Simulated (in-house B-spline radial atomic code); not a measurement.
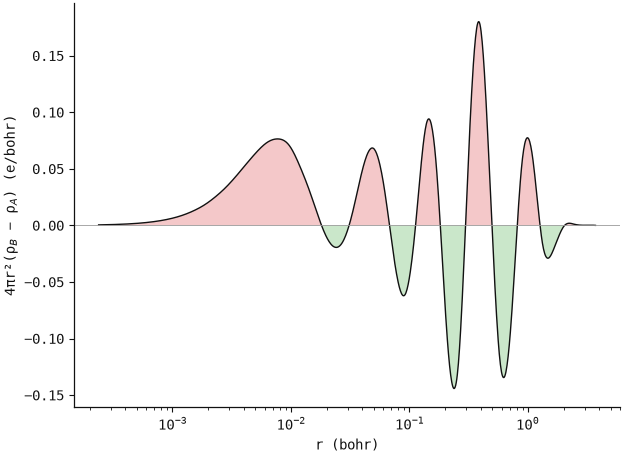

Po⁹⁺ (Z = 84, 75 electrons) in [Xe] 4f14 5d7 (high spin) was computed by two methods: LDA (VWN5); PBE. Both runs are non-relativistic, spin-polarised and spherical. Computed with an in-house B-spline radial code.

The plot shows the radial density of run B less that of run A; on the logarithmic r axis, areas aren't charges.

A is LDA (VWN5) and B is PBE.

### Where does the charge move between the methods?

B holds 0.051 electrons more than A where the difference is positive (most at r = 0.38 bohr) and as many fewer where it is negative (most at r = 0.24 bohr), out of 75 electrons.

Of two timed runs behind this, the shorter took 0.22 s of wall time and the longer 0.45 s, on one thread (processor not recorded).
